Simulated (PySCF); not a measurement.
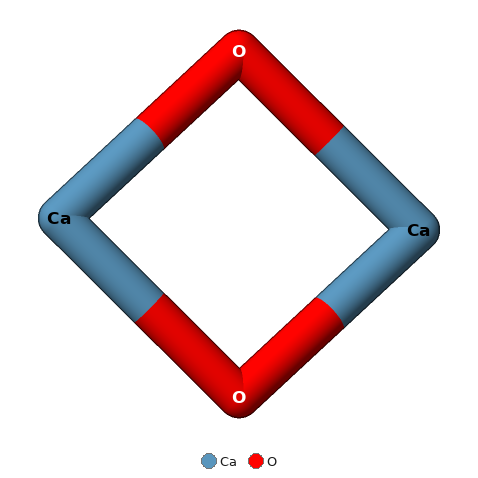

Computed geometry: PBE0/def2-TZVP optimisation. Method: RKS-based PBE0, Ca def2-TZVP, O def2-TZVP; non-relativistic; density fitting (PySCF 2.14.0).

What does the calculation give?

The species is Ca2O2.
- HOMO energy (Kohn–Sham orbital): −4.83 eV
- LUMO energy (Kohn–Sham orbital): −1.09 eV
- HOMO–LUMO gap: 3.73 eV
- mean static polarisability: 64.4 bohr³
- ideal-gas entropy at 298 K (rigid rotor, harmonic): 288.6 J/(mol K)
- harmonic zero-point energy: 16.5 kJ/mol

Time and hardware: the PySCF run behind this (4 atoms in its input) took 63 s of wall time on 2 threads of Intel Xeon Platinum 8375C (Ice Lake). The host was shared with other jobs, which can slow a run.
